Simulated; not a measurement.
## Run report: KClO$_{2}$, geometry relaxation (part 2 of 2)

KClO$_{2}$ (Cmcm, 8 atoms in the cell); DFT, PBE, plane-wave PAW, default files, scalar-relativistic, no spin polarisation; cutoff 420 eV, 8×8×5 k-mesh, Fermi–Dirac smearing of 0.05 eV. The structure derives from an entry of the Crystallography Open Database. It belongs to a series of runs on one base structure; here: ions relaxed at fixed cell.

Geometry of the input (Å; fractional positions):
```
3.0723  -3.1899  0.0000
3.0723  3.1899  0.0000
0.0000  0.0000  7.3755
K  0.0000  0.0000  0.0000
K  0.0000  0.0000  0.5000
Cl 0.5314  0.4686  0.2500
Cl 0.4686  0.5314  0.7500
O  0.4690  0.1184  0.2500
O  0.5310  0.8816  0.7500
O  0.1184  0.4690  0.7500
O  0.8816  0.5310  0.2500
```

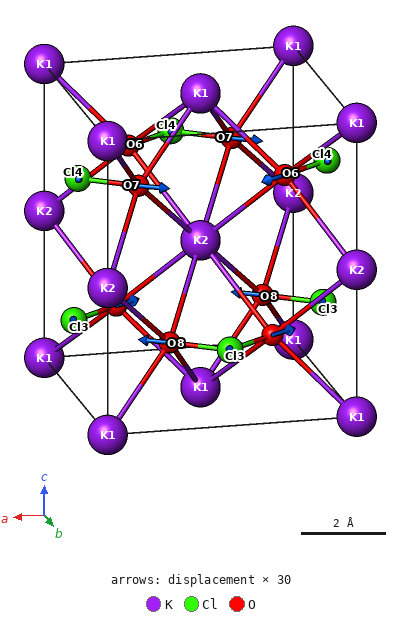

**Figure 1.** The starting structure with the displacements as blue arrows, magnified 30 times (ball-and-stick view of the cell 2 times as large as that of the calculation, set on its symmetry axes, seen at an oblique angle). After 3 geometry steps the energy has fallen by 31.8 meV per cell of the calculation. Largest force component: 0.73 eV/Å at the start, 0.0099 eV/Å at the end. The largest moves, 0.027 Å, are those of O5, O6, O7 and O8. By element the largest moves are O 0.027 Å, Cl 0.006 Å. K stays in place. The lattice vectors keep their values. Among the contacts that change: Cl3–O5 1.565 → 1.588 Å, K1–O5 2.812 → 2.803 Å. The space group stays Cmcm (No. 63). (Atoms are counted from 1 in the order of the input.)

```
NSCF: frozen V_eff on 63 k-points
the band table was solved once a step of the walk had ended and its energy, with any forces and stress, was formed, with the checks that follow a solve (11428 applications of the Hamiltonian). They found nothing against the state; the energy, forces and stress were not computed again (output.eigenvalues in the input reference)
SCF converged after 5 iterations
Free energy (F): -7499.794262 eV
Harris-Foulkes:  -7499.794262 eV  (|F-HF|=9.01e-8)
Internal energy: -7499.794262 eV  (E = F + TS)
E sigma→0 (E₀):  -7499.794262 eV
Fermi energy:    5.702328 eV
--- Per-component energies (eV) ---
  E_band       = -356.989868
  E_kinetic    = 1533.470504
  E_local      = -3301.971358  (includes V_loc(G=0)·N_el)
  E_nonlocal   = 275.531819
  E_hartree    = 1139.202233
  E_xc         = -779.339992
  E_vxc        = -949.867258  (∫ρ·V_xc dr)
  E_paw        = -3512.566584  (= ΣΔE_a)
  E_vpaw       = -192.567963  (= ΣTr[D̂ρ^β])
  E_aug_tail   = 0.009699  (compensation charges beyond the density's cutoff)
  E_ewald      = -2854.130583
  E_smearing   = -0.000000  (= −TS)
  E_closure    = -0.000000  (closes the sum)
  Σ components = -7499.794262   (vs F -7499.794262, Δ=0.00e0)
--- Forces (eV/Å), atoms counted from 1 ---
  atom   1  K     -0.00000000     0.00000000     0.00000000
  atom   2  K     -0.00000000     0.00000000    -0.00000000
  atom   3  Cl     0.00000000     0.00989977     0.00000000
  atom   4  Cl     0.00000000    -0.00989977     0.00000000
  atom   5  O      0.00107925    -0.00506930     0.00000000
  atom   6  O     -0.00107925     0.00506930     0.00000000
  atom   7  O      0.00107925     0.00506930     0.00000000
  atom   8  O     -0.00107925    -0.00506930     0.00000000
  max |Σ_I F_I| component: 3.16e-30 eV/Å
--- Stress (GPa, compression-positive) ---
        1.529545       0.000000       0.000000
        0.000000       1.736565       0.000000
        0.000000       0.000000       1.446427
  P = ⅓ Tr σ = 1.5708 GPa (15.708 kbar)
--- PAW observables at the nuclei: V_zz in 10²¹ V/m², potentials from the cell's mean, atoms counted from 1 ---
  atom   1  K  V_zz =    +1.007296   η = 0.5207   by run symmetry: allowed   C_q = +1.4687 MHz
            electrostatic potential = -2064.143704 V   contact ρ = 34766.737080 e/Å³
  atom   2  K  V_zz =    +1.007296   η = 0.5207   by run symmetry: allowed   C_q = +1.4687 MHz
            electrostatic potential = -2064.143704 V   contact ρ = 34766.737080 e/Å³
  atom   3  Cl V_zz =   -50.590693   η = 0.4615   by run symmetry: allowed   C_q = +99.2323 MHz
            electrostatic potential = -1769.111004 V   contact ρ = 24102.799285 e/Å³
  atom   4  Cl V_zz =   -50.590693   η = 0.4615   by run symmetry: allowed   C_q = +99.2323 MHz
            electrostatic potential = -1769.111004 V   contact ρ = 24102.799285 e/Å³
  atom   5  O  V_zz =   +23.689887   η = 0.4191   by run symmetry: allowed   C_q = -14.6527 MHz
            electrostatic potential = -618.705031 V   contact ρ = 2160.733909 e/Å³
  atom   6  O  V_zz =   +23.689887   η = 0.4191   by run symmetry: allowed   C_q = -14.6527 MHz
            electrostatic potential = -618.705031 V   contact ρ = 2160.733909 e/Å³
  atom   7  O  V_zz =   +23.689887   η = 0.4191   by run symmetry: allowed   C_q = -14.6527 MHz
            electrostatic potential = -618.705031 V   contact ρ = 2160.733909 e/Å³
  atom   8  O  V_zz =   +23.689887   η = 0.4191   by run symmetry: allowed   C_q = -14.6527 MHz
            electrostatic potential = -618.705031 V   contact ρ = 2160.733909 e/Å³
--- Band table (eV; the first three rows and the last of 63) ---
  k-point 0: bands = ["-24.6540", "-24.6189", "-18.3406", "-18.3205", "-14.8701", "-14.8685", "-8.8327", "-8.4849", "-8.1740", "-8.1260", "-8.1071", "-8.0894", "-8.0126", "-7.8538", "-3.2486", "-3.2189", "-3.1924", "-3.0166", "-2.5705", "-1.6664", "1.4914", "1.6218", "1.6645", "1.6697", "1.8842", "1.9575", "4.1453", "4.6294", "7.8891", "8.8822", "9.3598", "9.4872", "9.6026", "10.4242", "10.8187", "11.8313"]
  k-point 1: bands = ["-24.6507", "-24.6223", "-18.3386", "-18.3224", "-14.8699", "-14.8686", "-8.8043", "-8.5261", "-8.1678", "-8.1225", "-8.1135", "-8.0930", "-7.9906", "-7.8652", "-3.2462", "-3.2221", "-3.1820", "-3.0492", "-2.4750", "-1.7543", "1.5117", "1.6527", "1.6552", "1.6839", "1.8644", "1.9268", "4.1881", "4.5790", "8.0082", "8.8143", "9.3693", "9.4725", "9.6718", "10.6171", "10.6397", "11.8286"]
  k-point 2: bands = ["-24.6419", "-24.6311", "-18.3336", "-18.3274", "-14.8695", "-14.8690", "-8.7266", "-8.6220", "-8.1512", "-8.1304", "-8.1135", "-8.1023", "-7.9437", "-7.8974", "-3.2392", "-3.2300", "-3.1520", "-3.1053", "-2.2483", "-1.9780", "1.5608", "1.6149", "1.7286", "1.7327", "1.8177", "1.8495", "4.3031", "4.4517", "8.2997", "8.6096", "9.3971", "9.4365", "9.8874", "10.2474", "11.1602", "11.8675"]
  k-point 62: bands = ["-24.6318", "-24.6226", "-18.1967", "-18.1905", "-15.0543", "-15.0384", "-9.3622", "-9.3143", "-8.2566", "-8.1516", "-8.1487", "-8.1309", "-8.0719", "-8.0123", "-2.2871", "-2.2860", "-2.0797", "-2.0723", "-1.9027", "-1.7530", "1.5121", "1.5867", "1.5904", "1.6619", "2.2243", "2.2540", "3.7487", "3.7804", "6.8734", "6.8892", "6.8988", "6.9540", "10.5892", "11.2922", "12.5406", "13.0796"]
--- Relaxed structure (4 steps of the walk, 4 accepted, 0 SCFs on fresh bases) ---
  F+E_penalty+E_count = -7499.79426244 eV   max|allowed force component| = 9.900e-3 eV/Å
  atoms:
    - { symbol: K, position: [-2.223691591181507e-19, -8.641478155327348e-20, -1.0200208589604286e-37] }
    - { symbol: K, position: [-2.223691591181507e-19, -8.641478155327348e-20, 0.5] }
    - { symbol: Cl, position: [0.5323778420460732, 0.4676221579539268, 0.25] }
    - { symbol: Cl, position: [0.4676221579539268, 0.5323778420460732, 0.7500000000000001] }
    - { symbol: O, position: [0.4674878045742844, 0.1124577497612328, 0.25] }
    - { symbol: O, position: [0.5325121954257155, 0.8875422502387671, 0.7500000000000001] }
    - { symbol: O, position: [0.1124577497612328, 0.4674878045742844, 0.7500000000000001] }
    - { symbol: O, position: [0.8875422502387671, 0.5325121954257155, 0.25] }
--- Löwdin populations: 8 sites ---
  site symbol       q [e]
     0      K      8.2178
     1      K      8.2178
     2     Cl      5.9664
     3     Cl      5.9664
     4      O      6.7426
     5      O      6.7426
     6      O      6.7426
     7      O      6.7426
  spilling = 0.011805 (of n_electrons = 56.000000)
```

File populations.tsv:
```
# site	symbol	l	j	q
# orbitals = lowdin
# n_electrons = 56.000000
# spilling = 0.011805
0	K	0_3S	-	1.987810
0	K	0_4S	-	0.240586
0	K	1_3P	-	5.989417
1	K	0_3S	-	1.987810
1	K	0_4S	-	0.240586
1	K	1_3P	-	5.989417
2	Cl	0_3S	-	1.763531
2	Cl	1_3P	-	4.202861
3	Cl	0_3S	-	1.763531
3	Cl	1_3P	-	4.202861
4	O	0_2S	-	1.849840
4	O	1_2P	-	4.892783
5	O	0_2S	-	1.849840
5	O	1_2P	-	4.892783
6	O	0_2S	-	1.849840
6	O	1_2P	-	4.892783
7	O	0_2S	-	1.849840
7	O	1_2P	-	4.892783
```

Trajectory as extended XYZ (Å, eV, eV/Å), 4 frames, from step=1 to step=4:
```
8
Lattice="3.0723 -3.1899 0.0000 3.0723 3.1899 0.0000 0.0000 0.0000 7.3755" Properties=species:S:1:pos:R:3:forces:R:3 step=1 energy=-7499.76242
K     0.0000    0.0000    0.0000    0.0000   0.0000   0.0000
K     0.0000    0.0000    3.6877    0.0000   0.0000   0.0000
Cl    3.0723   -0.2003    1.8439    0.0000   0.7292   0.0000
Cl    3.0723    0.2003    5.5316    0.0000  -0.7292   0.0000
O     1.8047   -1.1184    1.8439   -0.5927  -0.3549   0.0000
O     4.3399    1.1184    5.5316    0.5927   0.3549   0.0000
O     1.8047    1.1184    5.5316   -0.5927   0.3549   0.0000
O     4.3399   -1.1184    1.8439    0.5927  -0.3549   0.0000
8
Lattice="3.0723 -3.1899 0.0000 3.0723 3.1899 0.0000 0.0000 0.0000 7.3755" Properties=species:S:1:pos:R:3:forces:R:3 step=2 energy=-7499.77926
K     0.0000    0.0000    0.0000    0.0000   0.0000   0.0000
K     0.0000    0.0000    3.6877    0.0000   0.0000   0.0000
Cl    3.0723   -0.1851    1.8439    0.0000   0.4883   0.0000
Cl    3.0723    0.1851    5.5316    0.0000  -0.4883   0.0000
O     1.7974   -1.1052    1.8439   -0.3897  -0.2462   0.0000
O     4.3472    1.1052    5.5316    0.3897   0.2462   0.0000
O     1.7974    1.1052    5.5316   -0.3897   0.2462   0.0000
O     4.3472   -1.1052    1.8439    0.3897  -0.2462   0.0000
8
Lattice="3.0723 -3.1899 0.0000 3.0723 3.1899 0.0000 0.0000 0.0000 7.3755" Properties=species:S:1:pos:R:3:forces:R:3 step=3 energy=-7499.79411
K     0.0000    0.0000    0.0000    0.0000   0.0000   0.0000
K     0.0000    0.0000    3.6877    0.0000   0.0000   0.0000
Cl    3.0723   -0.2004    1.8439    0.0000   0.0502   0.0000
Cl    3.0723    0.2004    5.5316    0.0000  -0.0502   0.0000
O     1.7827   -1.1253    1.8439   -0.0245  -0.0280   0.0000
O     4.3619    1.1253    5.5316    0.0245   0.0280   0.0000
O     1.7827    1.1253    5.5316   -0.0245   0.0280   0.0000
O     4.3619   -1.1253    1.8439    0.0245  -0.0280   0.0000
8
Lattice="3.0723 -3.1899 0.0000 3.0723 3.1899 0.0000 0.0000 0.0000 7.3755" Properties=species:S:1:pos:R:3:forces:R:3 step=4 energy=-7499.79426
K     0.0000    0.0000    0.0000    0.0000   0.0000   0.0000
K     0.0000    0.0000    3.6877    0.0000   0.0000   0.0000
Cl    3.0723   -0.2066    1.8439    0.0000   0.0099   0.0000
Cl    3.0723    0.2066    5.5316    0.0000  -0.0099   0.0000
O     1.7818   -1.1325    1.8439    0.0011  -0.0051   0.0000
O     4.3628    1.1325    5.5316   -0.0011   0.0051   0.0000
O     1.7818    1.1325    5.5316    0.0011   0.0051   0.0000
O     4.3628   -1.1325    1.8439   -0.0011  -0.0051   0.0000
```

The run behind this (8 atoms in its input) needed 1.9 min on one thread of Arm Neoverse N1, with a peak memory of 0.55 GiB. Command: `dft run input.yaml --threads 1 --pin off --max-ram 3072MiB --backend cpu --events-out ev --progress --plain --runs-dir out`. The host was shared with other jobs. The program was a development build.
